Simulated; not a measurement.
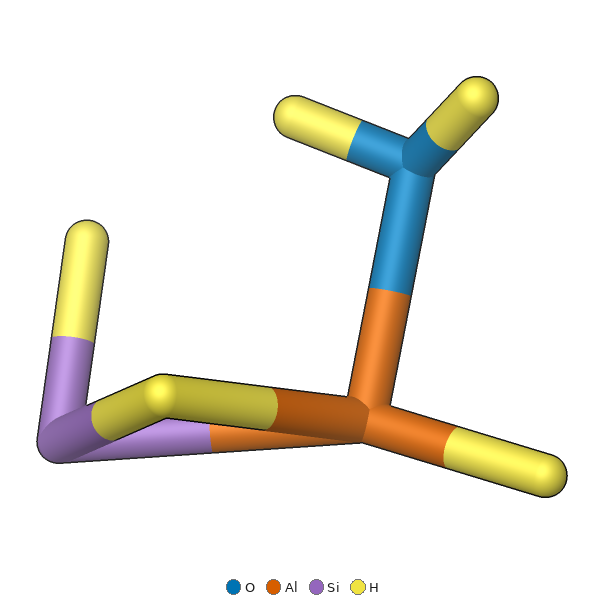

Computed geometry: PBE0-D4/def2-TZVP optimisation. No frequency run is at hand to confirm it as a minimum. Method: RKS PBE0-D4/def2-TZVP.

What is the dispersion correction?

−12.1 kJ/mol.

Give the dipole moment at this level.

5.33 D.

Cost: the PBE0-D4/def2-TZVP run behind this (8 atoms in its input) took 70 s of wall time on 2 threads of Arm Neoverse V2. The host was shared, and the program was a development build.
